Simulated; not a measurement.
# Molecular dynamics, with input and output: C2H8AlF (part 4 of 4)

Continued. System: C2H8AlF. Method: RKS PBE0/6-31G*. It belongs to a series of runs on one base structure; here: dynamics from the highest image of the converged band.

Geometry of the input (Å):
```
Al 0.0023  -0.2456  -0.0893
F  -0.0027  -0.5942  1.5430
C  1.7513  -0.1128  -0.9494
H  2.1644  -1.1117  -1.1436
H  1.7061  0.4101  -1.9116
H  2.4761  0.4080  -0.3129
C  -1.7463  -0.0846  -0.9458
H  -2.3184  -1.0160  -0.8491
H  -2.3480  0.7002  -0.4706
H  -1.6738  0.1508  -2.0136
H  0.0738  2.5250  0.8676
H  0.0611  2.0538  1.4451
```

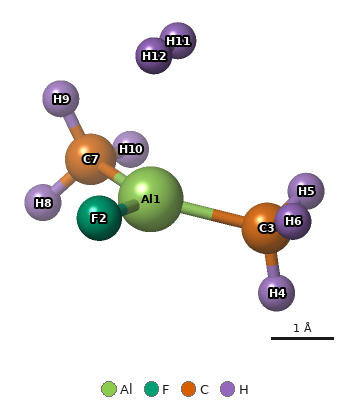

Fig. 1: The geometry at step 162 of the log (ball-and-stick view, seen at a tilt; atoms are numbered from 1 in the order of the input).

### Trajectory as extended XYZ, continued
```
12
Properties=species:S:1:pos:R:3:forces:R:3 step=124 time_fs=62.0 energy=-11510.87189 temperature=40.9
Al    0.0249   -0.1859   -0.0694   -0.2253  -0.2487   0.3300
F    -0.0190   -0.6334    1.5495    0.0664   0.1316  -0.2407
C     1.7453   -0.1441   -0.9649    0.4847   0.4780  -0.1217
H     2.0703   -1.1402   -1.2925   -0.0930  -0.0010  -0.0338
H     1.6948    0.5003   -1.8601   -0.0049  -0.2237   0.0810
H     2.5694    0.2584   -0.3504   -0.2418  -0.1237  -0.0089
C    -1.7249   -0.0744   -0.9234   -0.2932   0.5911  -0.2463
H    -2.2154   -1.0374   -0.7649   -0.2568  -0.1152   0.0459
H    -2.3956    0.7172   -0.5252    0.3190  -0.4429   0.0849
H    -1.7107    0.0982   -2.0097    0.1929  -0.1175   0.0781
H    -0.1744    2.2023    0.5115    0.0212   0.5722  -1.1886
H    -0.1761    1.9139    1.1642    0.0307  -0.5001   1.2200
12
Properties=species:S:1:pos:R:3:forces:R:3 step=130 time_fs=65.0 energy=-11510.89622 temperature=59.3
Al    0.0202   -0.1912   -0.0721   -0.1882  -0.2770   0.4310
F    -0.0113   -0.6324    1.5505    0.0376   0.1392  -0.2705
C     1.7433   -0.1431   -0.9598    0.1289   0.0737  -0.1397
H     2.0726   -1.1361   -1.3036   -0.0962   0.1208   0.0388
H     1.6776    0.5067   -1.8401    0.0759  -0.0397  -0.1099
H     2.5373    0.2543   -0.3226    0.0821   0.0017   0.0946
C    -1.7255   -0.0674   -0.9270    0.0905  -0.5932  -0.2689
H    -2.2160   -1.0477   -0.7655   -0.0126   0.3023  -0.0765
H    -2.3826    0.6923   -0.5209   -0.2309   0.2487   0.2815
H    -1.6809    0.0931   -2.0104    0.0625  -0.0341  -0.0076
H    -0.1677    2.2395    0.4808    0.0185  -0.2816   0.7525
H    -0.1663    1.9367    1.1897    0.0319   0.3391  -0.7254
12
Properties=species:S:1:pos:R:3:forces:R:3 step=135 time_fs=67.5 energy=-11510.90276 temperature=64.2
Al    0.0158   -0.1962   -0.0733   -0.1372  -0.2987   0.4455
F    -0.0048   -0.6311    1.5504    0.0157   0.1358  -0.2511
C     1.7425   -0.1416   -0.9563   -0.1480   0.0231  -0.0288
H     2.0686   -1.1263   -1.3108   -0.0073  -0.0234   0.0400
H     1.6679    0.5086   -1.8293    0.1383   0.1204  -0.1978
H     2.5139    0.2502   -0.2944    0.2229   0.0522   0.0684
C    -1.7258   -0.0640   -0.9313    0.1714  -0.6855  -0.0292
H    -2.2193   -1.0402   -0.7701   -0.0026   0.1944  -0.1035
H    -2.3822    0.6824   -0.5014   -0.2224   0.3405   0.1149
H    -1.6515    0.0864   -2.0110   -0.0770   0.0912  -0.0818
H    -0.1609    2.2619    0.4819    0.0182  -0.1851   0.5301
H    -0.1560    1.9681    1.1860    0.0278   0.2350  -0.5067
12
Properties=species:S:1:pos:R:3:forces:R:3 step=141 time_fs=70.5 energy=-11510.88354 temperature=49.7
Al    0.0101   -0.2031   -0.0734   -0.0553  -0.2868   0.3834
F     0.0032   -0.6290    1.5492   -0.0090   0.1151  -0.1757
C     1.7408   -0.1393   -0.9522   -0.1023   0.3493   0.0294
H     2.0636   -1.1170   -1.3164    0.0776  -0.1440   0.0421
H     1.6675    0.5186   -1.8291    0.2015   0.0264   0.0641
H     2.5007    0.2479   -0.2579    0.0295  -0.0597  -0.2377
C    -1.7252   -0.0637   -0.9365   -0.1110   0.2270   0.3006
H    -2.2254   -1.0203   -0.7833   -0.1906  -0.2813  -0.0602
H    -2.3935    0.6914   -0.4732    0.3309  -0.1783  -0.4024
H    -1.6229    0.0860   -2.0168   -0.2106   0.1895   0.0374
H    -0.1516    2.2840    0.5011   -0.0051   0.4603  -1.0538
H    -0.1412    2.0146    1.1656    0.0443  -0.4175   1.0728
12
Properties=species:S:1:pos:R:3:forces:R:3 step=146 time_fs=73.0 energy=-11510.88885 temperature=53.8
Al    0.0052   -0.2096   -0.0726    0.0181  -0.2229   0.2561
F     0.0098   -0.6268    1.5477   -0.0286   0.0749  -0.0607
C     1.7387   -0.1358   -0.9487   -0.0277   0.2556  -0.0848
H     2.0637   -1.1172   -1.3180    0.0309   0.0235   0.1055
H     1.6799    0.5293   -1.8264    0.1882  -0.0518   0.1887
H     2.4932    0.2429   -0.2410    0.0011  -0.0767  -0.2898
C    -1.7252   -0.0628   -0.9394   -0.1472   0.0494   0.2111
H    -2.2411   -1.0177   -0.7987   -0.1032  -0.1627  -0.0854
H    -2.3859    0.6918   -0.4721    0.2642  -0.0969  -0.3786
H    -1.6120    0.0973   -2.0198   -0.2314   0.1780   0.1240
H    -0.1437    2.3231    0.4718    0.0340  -0.3660   0.9814
H    -0.1265    2.0355    1.1952    0.0016   0.3957  -0.9675
12
Properties=species:S:1:pos:R:3:forces:R:3 step=151 time_fs=75.5 energy=-11510.92218 temperature=79.0
Al    0.0004   -0.2166   -0.0712    0.0981  -0.1695   0.0836
F     0.0163   -0.6244    1.5459   -0.0475   0.0343   0.0632
C     1.7365   -0.1310   -0.9456   -0.0863  -0.0623  -0.1310
H     2.0656   -1.1162   -1.3136   -0.0341   0.1338   0.1152
H     1.7032    0.5377   -1.8140    0.1052   0.0318   0.0151
H     2.4870    0.2340   -0.2398    0.1770   0.0190  -0.0501
C    -1.7259   -0.0620   -0.9413    0.0132  -0.7356  -0.0645
H    -2.2622   -1.0234   -0.8192    0.1138   0.2330  -0.1098
H    -2.3648    0.6886   -0.4916   -0.2233   0.3838   0.0372
H    -1.6145    0.1191   -2.0163   -0.1441   0.1075   0.0299
H    -0.1341    2.3468    0.4850    0.0126  -0.0315   0.1329
H    -0.1113    2.0736    1.1830    0.0155   0.0556  -0.1217
12
Properties=species:S:1:pos:R:3:forces:R:3 step=157 time_fs=78.5 energy=-11510.92742 temperature=83.2
Al   -0.0051   -0.2254   -0.0694    0.1938  -0.0536  -0.1266
F     0.0239   -0.6214    1.5441   -0.0700  -0.0192   0.2106
C     1.7333   -0.1256   -0.9426   -0.0075   0.0017   0.0595
H     2.0656   -1.1069   -1.3005   -0.0198  -0.0555  -0.0252
H     1.7388    0.5507   -1.7990   -0.0207   0.0789  -0.1659
H     2.4927    0.2247   -0.2418    0.1606   0.0443   0.1122
C    -1.7267   -0.0653   -0.9440   -0.1266  -0.3288  -0.1114
H    -2.2803   -1.0142   -0.8517    0.0183   0.1547  -0.0298
H    -2.3547    0.7114   -0.5126   -0.1742   0.1714   0.1711
H    -1.6277    0.1530   -2.0107    0.0255  -0.0106  -0.1028
H    -0.1223    2.3783    0.4965   -0.0262   0.2863  -0.7035
H    -0.0911    2.1180    1.1737    0.0469  -0.2696   0.7117
12
Properties=species:S:1:pos:R:3:forces:R:3 step=162 time_fs=81.0 energy=-11510.90131 temperature=63.6
Al   -0.0093   -0.2329   -0.0681    0.2481   0.0701  -0.2690
F     0.0300   -0.6189    1.5433   -0.0869  -0.0632   0.3142
C     1.7306   -0.1210   -0.9399    0.3234   0.3057   0.1463
H     2.0642   -1.1014   -1.2905   -0.0148  -0.1501  -0.1199
H     1.7676    0.5656   -1.7955   -0.1160  -0.0946  -0.0250
H     2.5072    0.2194   -0.2376   -0.1204  -0.0442  -0.0049
C    -1.7280   -0.0699   -0.9468   -0.3805   0.7442  -0.1046
H    -2.2944   -0.9970   -0.8810   -0.2349  -0.2029   0.0563
H    -2.3570    0.7414   -0.5200    0.2321  -0.4498   0.0163
H    -1.6379    0.1809   -2.0114    0.1328  -0.1214  -0.0140
H    -0.1135    2.4192    0.4711    0.0685  -0.4084   1.0971
H    -0.0719    2.1415    1.2015   -0.0513   0.4145  -1.0927
12
Properties=species:S:1:pos:R:3:forces:R:3 step=168 time_fs=84.0 energy=-11510.90644 temperature=67.1
Al   -0.0135   -0.2417   -0.0674    0.2671   0.1195  -0.3910
F     0.0369   -0.6163    1.5436   -0.1041  -0.0853   0.3689
C     1.7296   -0.1137   -0.9358    0.5172   0.1339   0.0110
H     2.0604   -1.1041   -1.2870   -0.1035   0.0750  -0.0693
H     1.7928    0.5758   -1.7929   -0.1882  -0.1887   0.0767
H     2.5154    0.2098   -0.2326   -0.2052  -0.0461  -0.0010
C    -1.7321   -0.0710   -0.9511   -0.4019   0.5286  -0.2983
H    -2.3272   -0.9890   -0.9119   -0.0750  -0.0184   0.0837
H    -2.3445    0.7457   -0.5258    0.0986  -0.3304   0.1501
H    -1.6396    0.2047   -2.0129    0.1846  -0.1909   0.0656
H    -0.0990    2.4463    0.5003   -0.0543   0.3168  -0.8231
H    -0.0514    2.1923    1.1755    0.0647  -0.3140   0.8267
12
Properties=species:S:1:pos:R:3:forces:R:3 step=173 time_fs=86.5 energy=-11510.91541 temperature=73.8
Al   -0.0164   -0.2488   -0.0677    0.2530   0.1330  -0.4339
F     0.0424   -0.6143    1.5452   -0.1170  -0.0901   0.3594
C     1.7314   -0.1069   -0.9323    0.2615  -0.2613  -0.0448
H     2.0511   -1.1030   -1.2890   -0.1147   0.1570  -0.0191
H     1.8019    0.5732   -1.7869   -0.1802  -0.0076  -0.0738
H     2.5101    0.1992   -0.2278    0.0076   0.0565   0.1704
C    -1.7376   -0.0691   -0.9562   -0.1837  -0.3920  -0.3714
H    -2.3599   -0.9843   -0.9324    0.2199   0.2711   0.0761
H    -2.3280    0.7287   -0.5209   -0.3048   0.2625   0.3790
H    -1.6294    0.2128   -2.0109    0.1523  -0.1260  -0.0439
H    -0.0891    2.4807    0.4945   -0.0176   0.0947  -0.2439
H    -0.0315    2.2230    1.1842    0.0238  -0.0978   0.2457
12
Properties=species:S:1:pos:R:3:forces:R:3 step=178 time_fs=89.0 energy=-11510.90217 temperature=64.2
Al   -0.0187   -0.2556   -0.0690    0.2183   0.1434  -0.3965
F     0.0474   -0.6127    1.5479   -0.1311  -0.0816   0.2920
C     1.7345   -0.1012   -0.9289   -0.0265  -0.2973   0.0506
H     2.0356   -1.0940   -1.2925   -0.0056  -0.0335  -0.0402
H     1.8005    0.5701   -1.7850   -0.1266   0.1497  -0.1305
H     2.5046    0.1916   -0.2139    0.0946   0.0988   0.1565
C    -1.7441   -0.0687   -0.9629   -0.0722  -0.2526  -0.0476
H    -2.3813   -0.9661   -0.9483    0.1729   0.0584   0.0624
H    -2.3268    0.7239   -0.4958   -0.1736   0.2187   0.1564
H    -1.6105    0.2136   -2.0112    0.0465   0.0060  -0.1028
H    -0.0798    2.5200    0.4759    0.1048  -0.4037   1.0839
H    -0.0106    2.2485    1.2057   -0.1014   0.3937  -1.0842
12
Properties=species:S:1:pos:R:3:forces:R:3 step=184 time_fs=92.0 energy=-11510.89088 temperature=55.5
Al   -0.0208   -0.2633   -0.0717    0.1592   0.1187  -0.2572
F     0.0529   -0.6110    1.5523   -0.1526  -0.0499   0.1360
C     1.7382   -0.0962   -0.9245   -0.0899  -0.0252   0.0754
H     2.0172   -1.0863   -1.2998    0.1204  -0.1559  -0.0332
H     1.7892    0.5765   -1.7900   -0.0468   0.0564   0.1430
H     2.5033    0.1894   -0.1878   -0.0752   0.0250  -0.1623
C    -1.7523   -0.0692   -0.9712    0.0150   0.5943   0.4010
H    -2.3959   -0.9432   -0.9627   -0.0853  -0.3862   0.0285
H    -2.3349    0.7304   -0.4576    0.2852  -0.2678  -0.3954
H    -1.5851    0.2153   -2.0178   -0.1306   0.1008   0.0641
H    -0.0632    2.5464    0.5095   -0.1260   0.4320  -1.1634
H     0.0094    2.2992    1.1757    0.1266  -0.4423   1.1635
12
Properties=species:S:1:pos:R:3:forces:R:3 step=189 time_fs=94.5 energy=-11510.90052 temperature=62.3
Al   -0.0222   -0.2694   -0.0746    0.1194   0.1045  -0.1020
F     0.0570   -0.6098    1.5564   -0.1741  -0.0257  -0.0179
C     1.7407   -0.0923   -0.9205   -0.1852  -0.1731  -0.0777
H     2.0089   -1.0884   -1.3077    0.1273   0.0640   0.0611
H     1.7764    0.5862   -1.7866    0.0176  -0.0072   0.2542
H     2.4987    0.1898   -0.1744   -0.0612   0.0070  -0.2401
C    -1.7592   -0.0670   -0.9761    0.1462   0.1752   0.3577
H    -2.4106   -0.9450   -0.9727    0.0890  -0.1564  -0.0083
H    -2.3271    0.7229   -0.4474    0.1488  -0.0765  -0.3682
H    -1.5716    0.2227   -2.0203   -0.2265   0.1039   0.1429
H    -0.0543    2.5847    0.4937    0.0284  -0.0876   0.2282
H     0.0309    2.3244    1.1945   -0.0297   0.0720  -0.2298
12
Properties=species:S:1:pos:R:3:forces:R:3 step=195 time_fs=97.5 energy=-11510.88661 temperature=51.8
Al   -0.0235   -0.2764   -0.0783    0.0924   0.0912   0.0945
F     0.0611   -0.6084    1.5613   -0.2047   0.0008  -0.2070
C     1.7423   -0.0890   -0.9161   -0.4584  -0.4814  -0.1283
H     2.0090   -1.0855   -1.3126    0.1289   0.1888   0.0758
H     1.7625    0.5987   -1.7653    0.0581   0.1143   0.0141
H     2.4907    0.1915   -0.1747    0.1684   0.0671  -0.0064
C    -1.7662   -0.0639   -0.9798    0.4428  -0.7526   0.1245
H    -2.4197   -0.9565   -0.9853    0.3160   0.2358  -0.0148
H    -2.3103    0.7127   -0.4599   -0.3439   0.4806   0.0838
H    -1.5726    0.2395   -2.0139   -0.1965   0.0750  -0.0332
H    -0.0414    2.6246    0.4900    0.0857  -0.2407   0.6322
H     0.0545    2.3594    1.2016   -0.0886   0.2211  -0.6352
12
Properties=species:S:1:pos:R:3:forces:R:3 step=200 time_fs=100.0 energy=-11510.87974 temperature=46.9
Al   -0.0243   -0.2821   -0.0812    0.0746   0.1037   0.2512
F     0.0639   -0.6073    1.5647   -0.2325   0.0178  -0.3462
C     1.7414   -0.0887   -0.9132   -0.4498  -0.2625   0.0386
H     2.0177   -1.0724   -1.3124    0.1742  -0.0143  -0.0634
H     1.7545    0.6157   -1.7451    0.0481   0.1210  -0.1207
H     2.4930    0.1967   -0.1771    0.1364   0.0492   0.0553
C    -1.7698   -0.0647   -0.9820    0.5087  -0.1624   0.2765
H    -2.4093   -0.9545   -0.9966    0.0599   0.0267   0.0120
H    -2.3142    0.7297   -0.4689   -0.2112   0.1331   0.0370
H    -1.5863    0.2584   -2.0097   -0.1052   0.0066  -0.1376
H    -0.0267    2.6463    0.5174   -0.1880   0.4784  -1.2878
H     0.0700    2.3990    1.1769    0.1849  -0.4974   1.2850
```

### Results in brief

- outcome: finished
- mean temperature over the second half: 59 K
- trajectory: 200 steps, 100 fs
- ensemble: nve
- temperature in the input: 100.0 K
- time step: 0.5 fs
- potential energy (last step): −11510.8798 eV
- mean-field energy (last step): −11510.8798 eV
- largest force (length of the vector) (last step): 1.390 eV/Å
- hardware: 1 thread of Arm Neoverse V1, 24 GiB of memory available, shared host
- wall time: 12 min
- peak memory: 0.16 GiB

So short a trajectory is not equilibrated.
